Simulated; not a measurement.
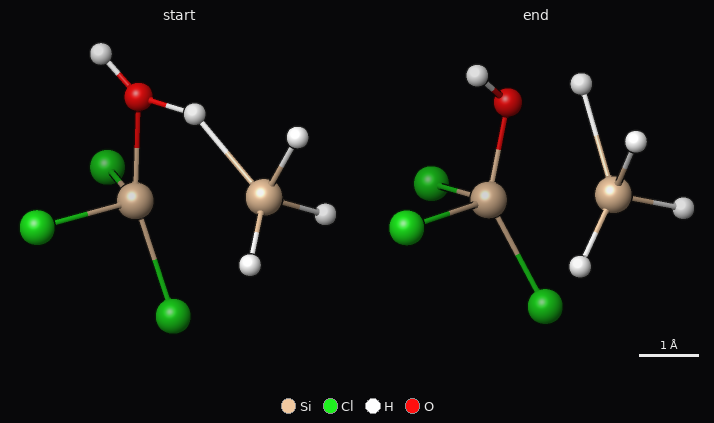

The structure of Si₂H₅OCl₃ (multiplicity 3) before (left) and after (right) a saddle-point search, at one scale.

A ball-and-stick model, seen at a tilt.

Theory: UKS PBE0-D4/def2-SVP.

Input
```yaml
crystal:
  periodic: [false, false, false]
  atoms:
    - {symbol: Si, position_ang: [-0.777400, 0.791100, -0.275700]}
    - {symbol: Si, position_ang: [0.507900, -1.219400, 0.923500]}
    - {symbol: Cl, position_ang: [-2.001200, 0.972800, -1.907800]}
    - {symbol: Cl, position_ang: [-2.316600, 0.371000, 1.139000]}
    - {symbol: Cl, position_ang: [-0.179000, 2.620400, 0.412500]}
    - {symbol: H, position_ang: [1.096000, -0.279500, -0.583000]}
    - {symbol: O, position_ang: [0.713500, 0.551900, -1.370500]}
    - {symbol: H, position_ang: [0.526000, -0.732500, 2.297500]}
    - {symbol: H, position_ang: [-0.442400, -2.317300, 0.787600]}
    - {symbol: H, position_ang: [1.844000, -1.827100, 0.721100]}
    - {symbol: H, position_ang: [1.029300, 1.068500, -2.144200]}
basis:
  gaussian: {orbitals: def2-SVP}
magnetization: {spin_polarized: true, initial_magnetization: 2}
hamiltonian: {xc: pbe0, dispersion: d4}
saddle:
  max_steps: 30
  mode_guess:
    - [0.1378, 0.2143, -0.2200]
    - [0.1806, -0.0793, 0.0148]
    - [-0.0038, 0.0258, 0.0442]
    - [0.0946, -0.0307, -0.1346]
    - [-0.0110, 0.1893, -0.0285]
    - [-0.4623, -0.5407, 0.4318]
    - [-0.1071, 0.1437, -0.1255]
    - [0.0834, -0.0100, -0.0313]
    - [0.1106, 0.0616, 0.0353]
    - [0.0489, -0.0442, 0.0111]
    - [-0.0717, 0.0702, 0.0027]
```

Launched with:
```bash
dft run in.yaml --threads 4 --pin off --events-out ev --progress --plain --max-ram 66560MiB --backend cpu
```

Describe what moved and what it gained.

The run was cut off at its time limit before the relaxation converged, so the last structure is only a point on the way. The input was poor on purpose: wrong multiplicity. H6 moves most after the best rigid fit: 0.72 Å. Largest moves by element: H 0.72 Å, Cl 0.63 Å, O 0.52 Å, Si 0.15 Å. Near-neighbour distances that change, for instance: Si1–H6 2.180 → 2.908 Å, H6–O7 1.207 → 1.761 Å, Si1–O7 1.865 → 1.715 Å, Si2–Cl4 3.249 → 3.121 Å. Bonds break: H6–O7 (1.21 → 1.76 Å). Bond angles that change, for instance: Cl4–Si1–O7 160.2° → 141.0°, Si1–O7–H11 130.7° → 116.5°, Cl5–Si1–O7 94.5° → 105.2°. Groups turn about Si1–O7 by about 55°. After 17 geometry steps the energy has fallen by 19.8 kcal/mol. The largest force component goes from 1.3 to 0.56 eV/Å.

Cost: the run behind this (11 atoms in its input) was stopped at its time limit after 2.5 min of wall time on 4 threads of AMD EPYC 7R13. The host was shared with other jobs. The program was a development build.
